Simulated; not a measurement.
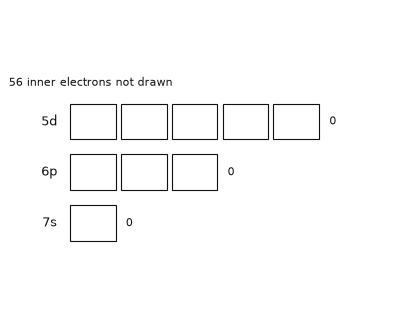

Figure 1. The outer shells as the input fills them: a box for each of the 2l + 1 orbitals, shaded by the share of the shell that is filled, with the electron count at the right.

Atomic calculation for Ba

A free Ba atom in the configuration [Xe] 6s2. Computed at this level: scalar-relativistic Kohn-Sham, exchange-only LDA, spin-polarised, spherical densities, finite nucleus (the in-house radial solver).

**Results in brief**

| quantity | value |
| --- | --- |
| outcome | converged |
| total energy | −8123.5966 hartree |
| kinetic energy | 8577.1011 hartree |
| electron–nucleus energy | −19671.2353 hartree |
| Hartree energy | 3156.2601 hartree |
| exchange–correlation energy | −185.722553 hartree |
| radius at density 0.001 e/bohr³ | 5.50 bohr |
| SCF iterations | 14 |
| hardware | 1 CPU thread, shared host |
| wall time | 6.4 s |

**The input**
```
Z 56
configuration [Xe] 6s2 5d0 6p0 7s0
relativity scalar-relativistic
functional lda,
spin polarised
nucleus finite rms 4.8378 fm
c 137.035999084
```

Energies in input and log are in hartree, lengths in bohr (the nuclear radius in fm).

The run was one of a batch that the task file lists, launched with:
```bash
python <driver script> task.json out
```

**Log**
```
1s      1   1.0000       -1367.59766274
2s      1   1.0000        -216.14065432
2p      1   3.0000        -193.92276977
3s      1   1.0000         -45.55421273
3p      1   3.0000         -38.42902589
3d      1   5.0000         -28.04641969
4s      1   1.0000          -8.87982583
4p      1   3.0000          -6.57941616
4d      1   5.0000          -3.23810020
5s      1   1.0000          -1.19617473
5p      1   3.0000          -0.64746441
6s      1   1.0000          -0.09485158
5d      1   0.0000          -0.04485057
6p      1   0.0000          -0.02573511
7s      1   0.0000          -0.00026254
1s      2   1.0000       -1367.59766274
2s      2   1.0000        -216.14065432
2p      2   3.0000        -193.92276977
3s      2   1.0000         -45.55421273
3p      2   3.0000         -38.42902589
3d      2   5.0000         -28.04641969
4s      2   1.0000          -8.87982583
4p      2   3.0000          -6.57941616
4d      2   5.0000          -3.23810020
5s      2   1.0000          -1.19617473
5p      2   3.0000          -0.64746441
6s      2   1.0000          -0.09485158
5d      2   0.0000          -0.04485057
6p      2   0.0000          -0.02573511
7s      2   0.0000          -0.00026254
Etot -8123.59664162774
Ekin 8577.101067390044
Encl -19671.23529515945
Eh 3156.2601391011285
Exc -185.72255295946036
err 1.7560560006143964e-10
it 14
```

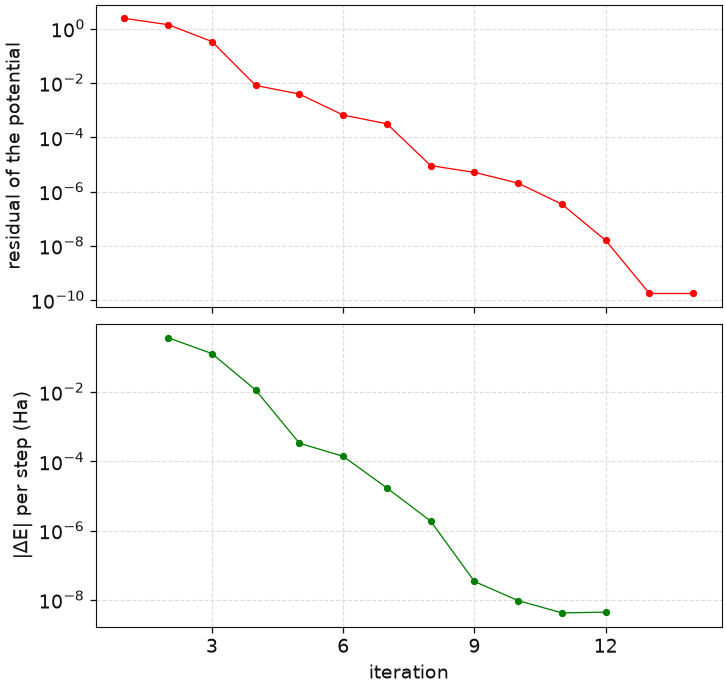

Figure 2. Convergence: residual of the potential and change of the energy from step to step (the smallest changes aren't drawn) against the iteration. The residual falls almost steadily, with no more than small rises or pauses. It goes from 2.4 to 1.8×10⁻¹⁰ in 14 steps.

**Orbitals**

```csv
orbital,occupation,energy (eV),⟨r⟩ (bohr),outer maximum (bohr)
1s up,1,−37214.2,0.02560,0.0164
1s down,1,−37214.2,0.02560,0.0164
2s up,1,−5881.5,0.1098,0.0930
2s down,1,−5881.5,0.1098,0.0930
2p up,3,−5276.9,0.09623,0.0746
2p down,3,−5276.9,0.09623,0.0746
3s up,1,−1239.6,0.2924,0.267
3s down,1,−1239.6,0.2924,0.267
3p up,3,−1045.7,0.2903,0.261
3p down,3,−1045.7,0.2903,0.261
3d up,5,−763.182,0.2668,0.215
3d down,5,−763.182,0.2668,0.215
4s up,1,−241.632,0.6744,0.625
4s down,1,−241.632,0.6744,0.625
4p up,3,−179.035,0.7163,0.654
4p down,3,−179.035,0.7163,0.654
4d up,5,−88.113,0.8017,0.696
4d down,5,−88.113,0.8017,0.696
5s up,1,−32.550,1.639,1.47
5s down,1,−32.550,1.639,1.47
5p up,3,−17.618,1.930,1.67
5p down,3,−17.618,1.930,1.67
6s up,1,−2.581,4.879,4.12
6s down,1,−2.581,4.879,4.12
5d up,0,−1.220,3.754,2.56
5d down,0,−1.220,3.754,2.56
6p up,0,−0.700,7.015,5.69
6p down,0,−0.700,7.015,5.69
```

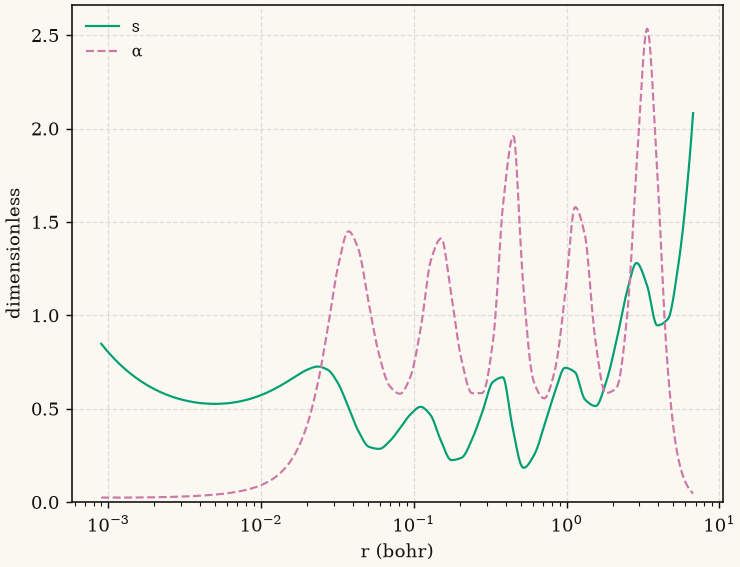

Figure 3. The reduced density gradient s and the kinetic indicator α = (τ − τW)/τunif, the ingredients of GGAs and meta-GGAs. s starts near 0.85 at the inner end, has maxima between the shells at r = 0.023 bohr (0.73), 0.11 bohr (0.51), 0.38 bohr (0.67), 0.98 bohr (0.72) and 2.9 bohr (1.28), and grows in the tail, to 2.1 at 6.7 bohr. α peaks at r = 0.038 bohr (1.4), 0.15 bohr (1.4), 0.45 bohr (2.0), 1.1 bohr (1.6) and 3.4 bohr (2.5), where shells overlap, and is small where one s orbital dominates.

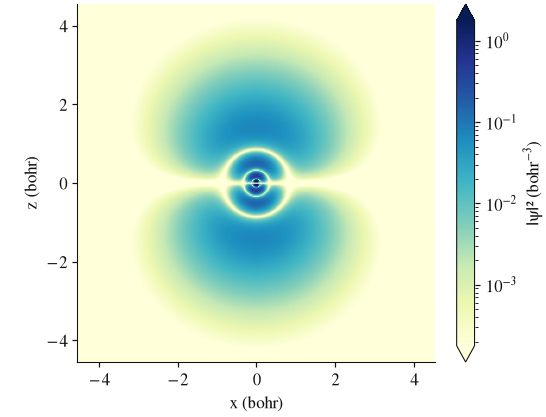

Figure 4. The 5p(z) orbital. The radial function comes from the spherical calculation and is multiplied by a real spherical harmonic; the overall sign is chosen so that the largest lobe of P(r) is positive; at the scalar-relativistic level it is the large component. In the xz plane through the nucleus, the colour gives |ψ|² on a logarithmic scale. It has the nodal plane xy and 3 radial nodes, at r = 0.112, 0.334 and 0.858 bohr. The outermost maximum of P² lies at 1.67 bohr, ⟨r⟩ = 1.93 bohr, 90 % of the charge lies within 2.84 bohr, and the eigenvalue is −17.6 eV, with 6 electrons in the shell.

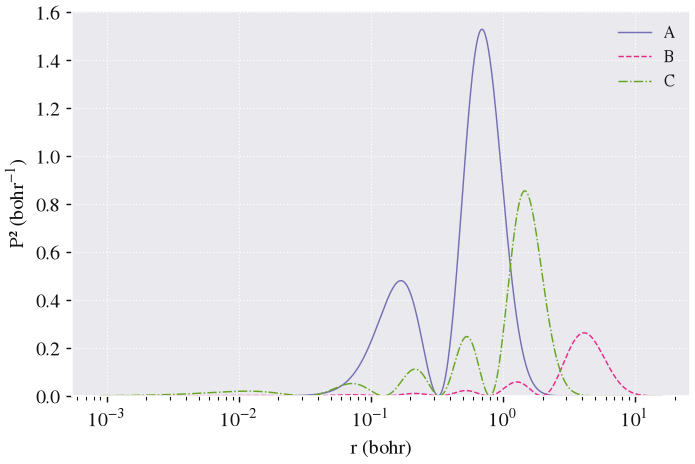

Figure 5. The radial probability densities P² of 4d, 6s and 5s. A is 4d; B is 6s; C is 5s. 4d: outer maximum at 0.696 bohr, ⟨r⟩ = 0.802 bohr, 1 node, eigenvalue −88.1 eV; 5s: outer maximum at 1.47 bohr, ⟨r⟩ = 1.64 bohr, 4 nodes, eigenvalue −32.5 eV; 6s: outer maximum at 4.12 bohr, ⟨r⟩ = 4.88 bohr, 5 nodes, eigenvalue −2.58 eV.
